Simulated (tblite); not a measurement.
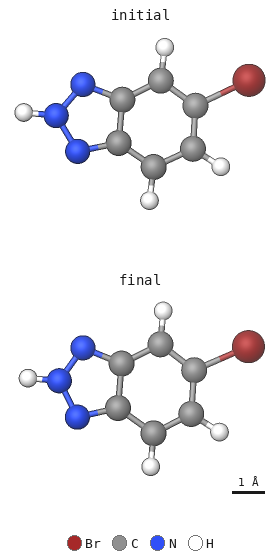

The structure of C$_{6}$H$_{4}$BrN$_{3}$ before (top) and after (bottom) a relaxation, at one scale.

Style: ball-and-stick. Shown face on.

These are results of GFN2-xTB geometry optimisation, gas phase in tblite, not measurements. 

Summarise the run.

Answer. The energy falls by 52.0 kJ/mol in 17 geometry steps. The largest move after the best rigid fit is that of an H atom, 0.14 Å. Largest moves by element: H 0.14 Å, N 0.10 Å, C 0.06 Å, Br 0.05 Å. Some distances before and after: H–N 1.050 → 1.012 Å, C–C 1.365 → 1.402 Å, N–N 1.341 → 1.305 Å, C–C 1.399 → 1.434 Å. Among the angles between lasting bonds that change: N–N–N 108.4° → 117.9°, N–N–C 109.6° → 103.6°, C–N–N 109.5° → 103.7°.

Time and hardware: the GFN2-xTB geometry optimisation behind this (14 atoms in its input) took 0.14 s of wall time on one thread of Arm Neoverse V1, with a peak memory of 0.18 GiB. The host was shared with other jobs, which can slow a run.
